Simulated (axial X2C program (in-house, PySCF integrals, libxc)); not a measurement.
**Relativistic diatomic calculation for RaCl**

RaCl. The reference is closed-shell RaCl⁻; the roots are the vertical energies to take an electron from it, which leaves states of RaCl. The distance is the PBE0 minimum at charge −1. Computed at this level: EOM-IP-CCSD, two-component X2C with atomic mean-field Coulomb and Gaunt terms, Ra dyall-acv3z, Cl dyall-av3z (cores contracted) (axial X2C program (in-house, PySCF integrals, libxc)).

**Input file**
```
{"zs": [88, 17], "q": 0, "bas": ["dyall-acv3z", "dyall-av3z"], "r0": 3.0, "eom": "ip", "rq": -1, "thr": -2.0, "nmax": 95, "grid": [1, 0.96, 1.045, 0.92, 1.09, 1.15]}
```

The line is the task of a batch: nuclear charges, charge, bases, a first guess of the distance and further settings. This report covers the levels named above. The log is that of the reference distance 2.89 Å.

The run was one of a batch that the task file lists, launched with:
```bash
python <driver script> task.json out
```

**Log**
```
two-component X2C + atomic mean field  HF
basis functions 257  fitting functions 1315  grid points 5084
iter        total energy     max residual
   1     -25453.495405718     8.54e-01
   2     -25453.530723080     6.46e-03
   3     -25453.531400697     1.43e-03
   4     -25453.531490503     4.65e-04
   5     -25453.531513964     1.42e-04
   6     -25453.531521568     7.25e-05
   7     -25453.531523978     2.29e-05
   8     -25453.531524370     7.04e-06
   9     -25453.531524415     4.14e-06
  10     -25453.531524426     2.51e-06
  11     -25453.531524431     1.12e-06
  12     -25453.531524433     4.93e-07
converged
one-electron -35181.13434953  Coulomb 9948.77421538  exact exchange -469.00187892  xc functional 0.00000000  nuclear repulsion 273.92702683  atomic mean-field constant -26.09653819
correlated 18  virtual 330  natural virtual 84  E(MP2) -0.396670499  MP2 remainder -0.050709454
iter   CCSD correlation   residual
   1     -0.366181559   1.56e-01
   2     -0.375745727   6.07e-02
   3     -0.376126211   1.98e-02
   4     -0.375842750   7.15e-03
   5     -0.375829597   2.68e-03
   6     -0.375848050   1.12e-03
   7     -0.375850484   4.70e-04
   8     -0.375854031   2.31e-04
   9     -0.375851434   1.24e-04
  10     -0.375850763   7.13e-05
  11     -0.375850169   3.92e-05
  12     -0.375850255   1.48e-05
  13     -0.375850300   5.52e-06
  14     -0.375850293   2.71e-06
(T) -0.012024702323197802  T1 0.0298  D1 0.0862  max T2 0.173
EOM-IP-CCSD roots
2*Omega      energy/Eh   energy/eV  one-particle weight
    1       0.04302741      1.1708      0.954
    1       0.11558885      3.1453      0.000
    1       0.12948348      3.5234      0.001
    1       0.18652871      5.0757      0.047
    3       0.12489319      3.3985      0.000
    3       0.13065613      3.5553      0.000
    3       0.19401071      5.2793      0.002
    5       0.13280317      3.6138      0.000
```

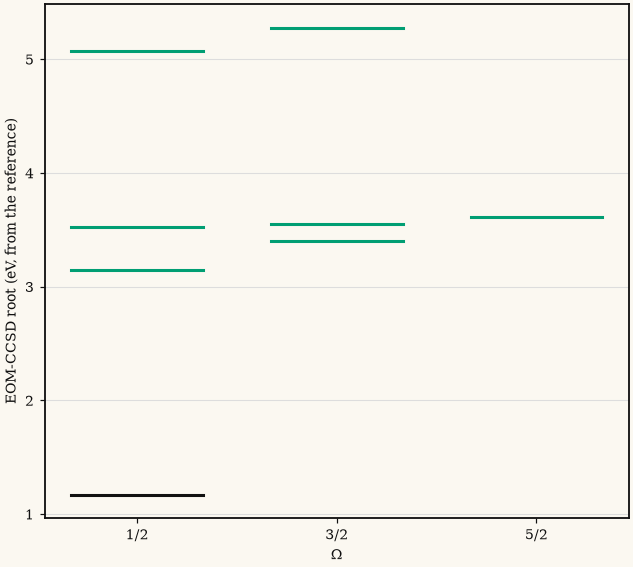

*EOM-CCSD roots by Ω at 2.89 Å; roots whose one-particle weight is under 0.8 have the second colour.*

The lowest has Ω = 1/2 and lies at 1.171 eV, with one-particle weight 0.95. 7 of the 8 roots are less well described at this level.

**Results in brief**

- outcome: converged
- HF energy of the reference RaCl⁻: −25453.53152 hartree
- MP2 energy of the reference RaCl⁻: −25453.92819 hartree
- CCSD energy of the reference RaCl⁻ (with the MP2 share of the virtual spinors left out of the coupled-cluster step): −25453.95808 hartree
- CCSD(T) energy of the reference RaCl⁻: −25453.97011 hartree
- T1 diagnostic (spinor form; for a closed shell √2 times the usual value): 0.030
- hardware: 1 thread of Intel Xeon (Sapphire Rapids), 192 GiB of memory available, shared host
- wall time: 29 s
- peak memory: 1.1 GiB
